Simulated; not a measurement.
**C2H7InO3: density, localisation and related maps**

Input file:

```
crystal:
  periodic: [false, false, false]
  atoms:
    - {symbol: C, position_ang: [-1.514621, 0.935242, -2.040197]}
    - {symbol: O, position_ang: [-0.426808, 0.041592, -2.049938]}
    - {symbol: In, position_ang: [0.513542, -0.478307, -0.396989]}
    - {symbol: O, position_ang: [2.034862, -1.731884, -0.491401]}
    - {symbol: O, position_ang: [-0.074199, 0.254859, 1.335635]}
    - {symbol: C, position_ang: [0.561504, -0.087469, 2.544305]}
    - {symbol: H, position_ang: [-2.354869, 0.574914, -1.433342]}
    - {symbol: H, position_ang: [-1.240156, 1.932002, -1.672345]}
    - {symbol: H, position_ang: [-1.870256, 1.045956, -3.069899]}
    - {symbol: H, position_ang: [2.212086, -2.008790, -1.394291]}
    - {symbol: H, position_ang: [0.507083, -1.161461, 2.763016]}
    - {symbol: H, position_ang: [0.053019, 0.444080, 3.355474]}
    - {symbol: H, position_ang: [1.619110, 0.204568, 2.564872]}
basis:
  gaussian: {orbitals: def2-TZVPP}
hamiltonian: {xc: pbe0, dispersion: d4}
output: {orbitals: {seedname: orbitals}}
```

Run with:

```sh
dft run in.yaml --threads 4 --pin off --events-out ev --progress --plain --max-ram 11315MiB
```

Geometry: PBE0-D4/def2-TZVP; core potentials replace the inner electrons of In.

All numbers below come from RKS PBE0-D4/def2-TZVPP.

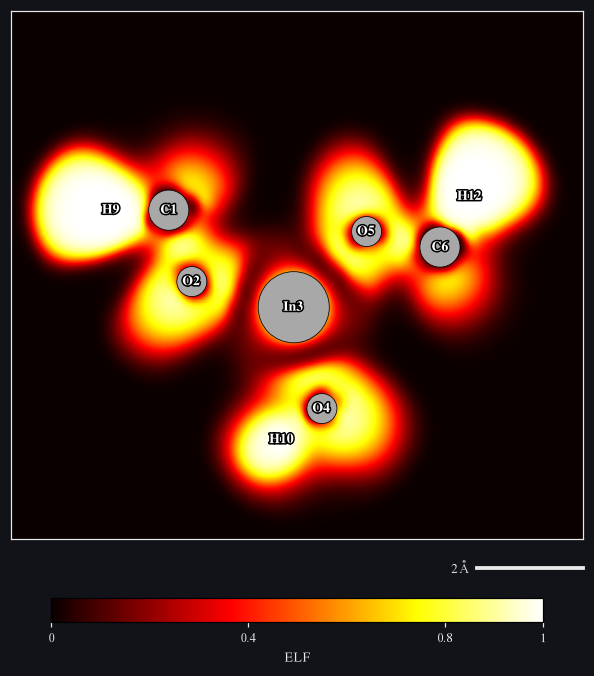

Figure 1. Electron localisation function on the plane of atoms O4, In3 and O5. Grey discs cover the atomic cores.

Question: What does the map show?

Answer: The plane passes through C, O, In and H nuclei. C–O (1.41 Å): the ELF peaks at about 0.85 between the atoms, as expected for a shared but strongly polarised pair. In–O (1.97 Å): the ELF peaks at about 0.80 in the valence shell of O, 0.6 Å from its nucleus, and drops to about 0.15 between the two atoms. O–H (0.96 Å): the ELF climbs to about 1 towards the hydrogen, as it does in any bond to H; a covalent bond by its length. C–H (1.09 Å): the ELF climbs to about 1 towards the hydrogen: an ordinary covalent bond to hydrogen. The ELF also peaks beside O4, O2 and O5, away from the bonds: lone-pair regions.

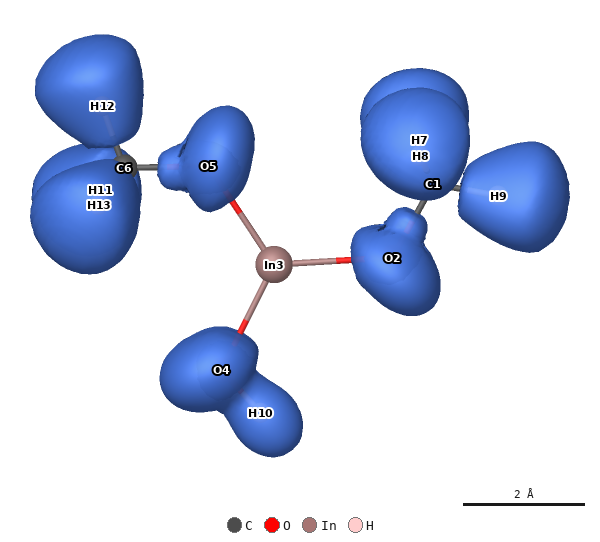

Figure 2. Isosurface of the ELF at 0.75 (blue), seen across its widest extent. Only the valence region is drawn (cores and ρ < 0.01 e/Å³ removed).

Question: What do the ELF domains correspond to?

Answer: The surface consists of six regions around hydrogen nuclei, two regions on O in which the atom's valence shell and bonds are merged and one joined region spread over several atoms (H, O), in which their bonds and any lone pairs are merged.

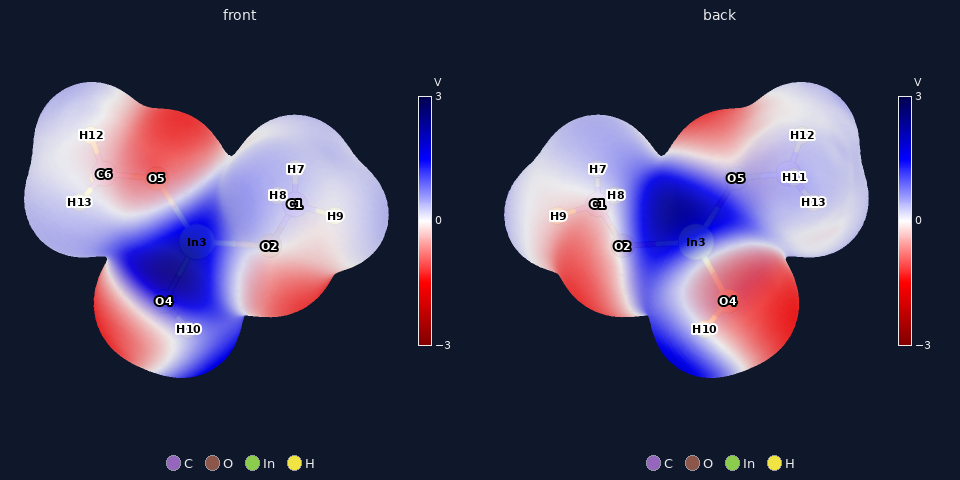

Figure 3. The electrostatic potential painted on the density surface at 0.001 e/bohr³, seen from the front and from behind; the colour scale runs from red (negative) to blue (positive).

Question: Which sites attract a positive test charge, and which a negative one?

Answer: A positive charge is drawn to the negative regions and a negative charge to the positive ones. The most negative region (about −1.3 V) lies over O4, the most positive (about +2.3 V) over In3. O4 is a likely acceptor of a hydrogen bond.

Cost: the PBE0-D4/def2-TZVPP single point behind this (13 atoms in its input) needed 3.7 s (wall time) on 4 threads of Intel Xeon Platinum 8488C. The host was shared with other jobs. The program was a development build.
